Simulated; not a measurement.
## Electronic structure of CH3Cl3Si···H3Si···H2O···H in real space

Input file:

```
crystal:
  periodic: [false, false, false]
  atoms:
    - {symbol: Si, position_ang: [0.069491, -0.766905, -0.498739]}
    - {symbol: Si, position_ang: [-0.610205, 0.564483, 1.535572]}
    - {symbol: Cl, position_ang: [-0.429004, -2.326158, 0.927029]}
    - {symbol: Cl, position_ang: [1.938491, -1.459471, -1.017888]}
    - {symbol: C, position_ang: [-1.289540, -1.116522, -1.719573]}
    - {symbol: H, position_ang: [1.961560, 1.428169, -0.201149]}
    - {symbol: Cl, position_ang: [0.430671, 1.336639, -1.516575]}
    - {symbol: H, position_ang: [1.096642, 0.494274, 0.850427]}
    - {symbol: O, position_ang: [2.193390, 1.129751, 0.726621]}
    - {symbol: H, position_ang: [-0.397120, 2.040694, 1.626362]}
    - {symbol: H, position_ang: [-0.426142, -0.049533, 2.868766]}
    - {symbol: H, position_ang: [-1.972700, 0.349330, 0.989617]}
    - {symbol: H, position_ang: [-2.188808, -0.566431, -1.433811]}
    - {symbol: H, position_ang: [-0.986352, -0.787146, -2.713095]}
    - {symbol: H, position_ang: [-1.514608, -2.183078, -1.715052]}
    - {symbol: H, position_ang: [2.124234, 1.911804, 1.291388]}
basis:
  gaussian: {orbitals: def2-TZVPP}
hamiltonian: {xc: pbe0, dispersion: d4}
output: {orbitals: {seedname: orbitals}}
```

Run with:

```sh
dft run in.yaml --threads 4 --pin off --events-out ev --progress --plain --max-ram 66560MiB --backend cuda --devices 0, --max-vram 37GiB
```

A transition-state structure; geometry: PBE0-D4/def2-TZVP.

These are results of RKS PBE0-D4/def2-TZVPP, not measurements.

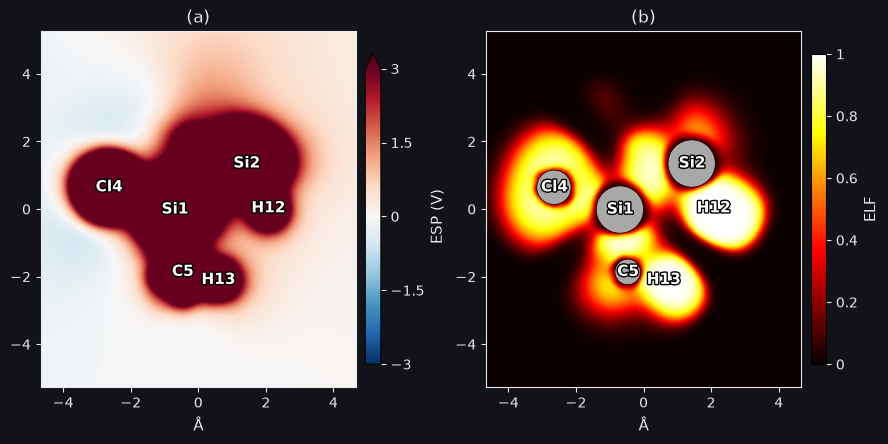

Figure 1. (a) electrostatic potential; (b) ELF on the plane of atoms Cl4, Si1 and C5. Grey discs cover the atomic cores in the ELF map.

Read the bonding off the picture.

- The section cuts through Si, Cl, C and H sites.
- C–Si (1.86 Å): the ELF peaks at about 0.95 between the atoms (a shared electron pair).
- Si–Cl (2.06 Å): the ELF peaks at about 0.85 between the atoms; a polar covalent bond.
- C–H (1.09 Å): the ELF climbs to about 1 towards the hydrogen, as it does in any bond to H: an ordinary covalent bond to hydrogen.
- The ELF also peaks beside Cl4, away from the bonds: lone-pair regions.
- Outside the dense part of the complex the potential is most negative (−0.5 V) near Cl4.

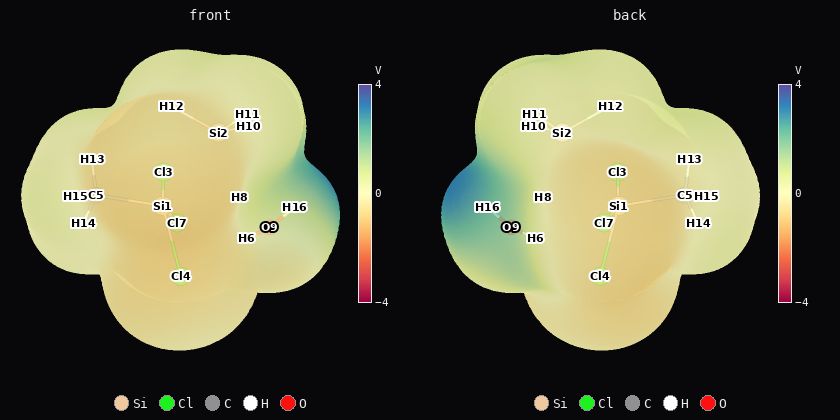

Figure 2. The electrostatic potential painted on the density surface at 0.001 e/bohr³, seen from the front and from behind; red is negative and blue positive.

Which sites attract a positive test charge, and which a negative one?

A positive charge is drawn to the negative regions and a negative charge to the positive ones. The most negative region (about −0.9 V) lies over Cl3 and Cl4, the most positive (about +3.2 V) over H16.

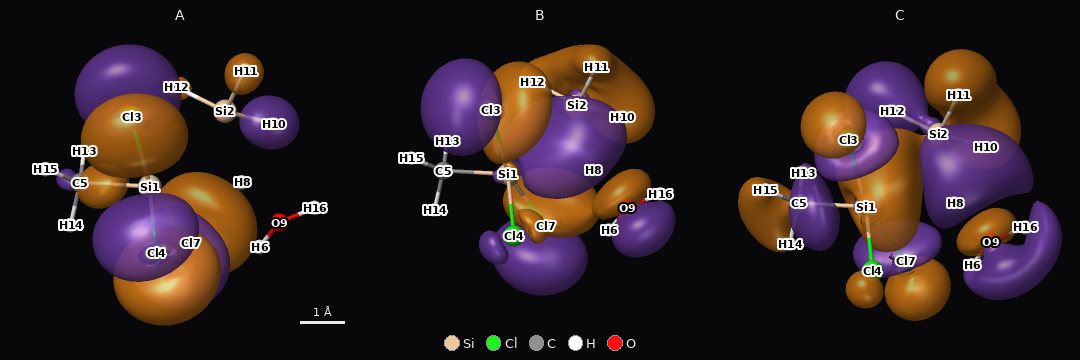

Figure 3. Three frontier orbitals at ±0.06 Å⁻³ᐟ² (orange and purple are the two phases), in no order.

Which picture is the HOMO−1, the HOMO and the LUMO?

A is the HOMO−1 (−8.21 eV). By Hirshfeld shares it lies mainly on Cl4 (about 35 %), Cl7 (about 30 %) and Cl3 (about 30 %); largely a combination of lone pairs on Cl4, Cl7 and Cl3. B is the HOMO (−7.67 eV). It lies mainly on Cl3 (about 25 %), Cl7 (about 25 %), Si2 (about 20 %), Si1 (about 10 %), O9 (about 10 %) and H8 (about 5 %). C is the LUMO (−1.68 eV). Its weight (Hirshfeld) is mainly on Si1 (about 20 %), Si2 (about 20 %), H8 (about 10 %), O9 (about 10 %), Cl7 (about 5 %) and Cl3 (about 5 %).

What is the HOMO–LUMO gap?

5.99 eV between the orbital energies.

Time and hardware: the PBE0-D4/def2-TZVPP run behind this (16 atoms in its input) took 15 s on one NVIDIA H100 GPU, with 4 threads of AMD EPYC 7R13. The host and GPU were shared with other jobs. The program was a development build.
